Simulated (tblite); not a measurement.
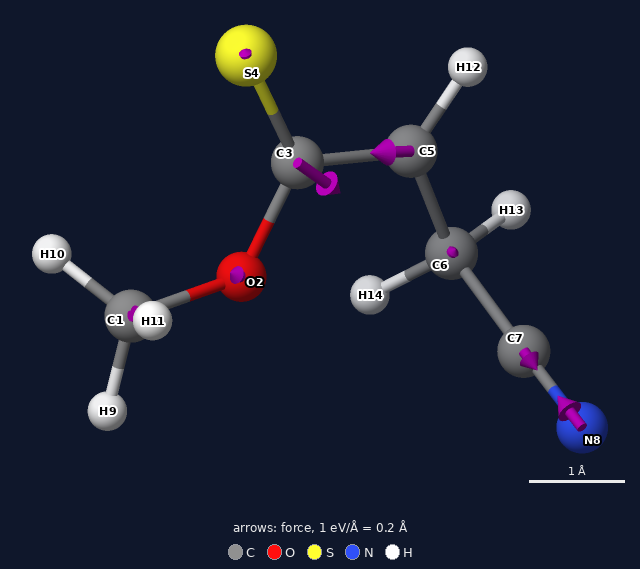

Starting geometry of C$_{5}$H$_{6}$NOS (multiplicity 2) with the computed forces as purple arrows. The picture is a ball-and-stick view, seen at a tilt.

Theory: GFN2-xTB geometry optimisation, gas phase in tblite 0.8.0. 

### Is this structure relaxed? If not, where do the atoms go?

It isn't relaxed: the largest force vector, on C3, is 3.81 eV/Å. The final displacements have little in common with the starting forces (cosine between the two patterns 0.14). The atom that moves furthest after the best rigid fit is N8 (0.81 Å). By element the largest moves are N 0.81 Å, H 0.46 Å, C 0.44 Å, S 0.23 Å, O 0.19 Å. Near-neighbour distances that change, for instance: C3–C5 1.478 → 1.367 Å, C3–S4 1.645 → 1.707 Å, C1–O2 1.451 → 1.411 Å, C6–C7 1.473 → 1.447 Å. Bond angles that change, for instance: O2–C3–C5 109.1° → 118.9°, S4–C3–C5 125.7° → 119.5°, H10–C1–H11 112.6° → 108.8°. Among other motions, groups turn about C5–C6 by about 25°. Over 114 geometry steps the energy falls by 9.55 kcal/mol. The run took 0.58 s on 1 thread of Arm Neoverse V2 (shared host).
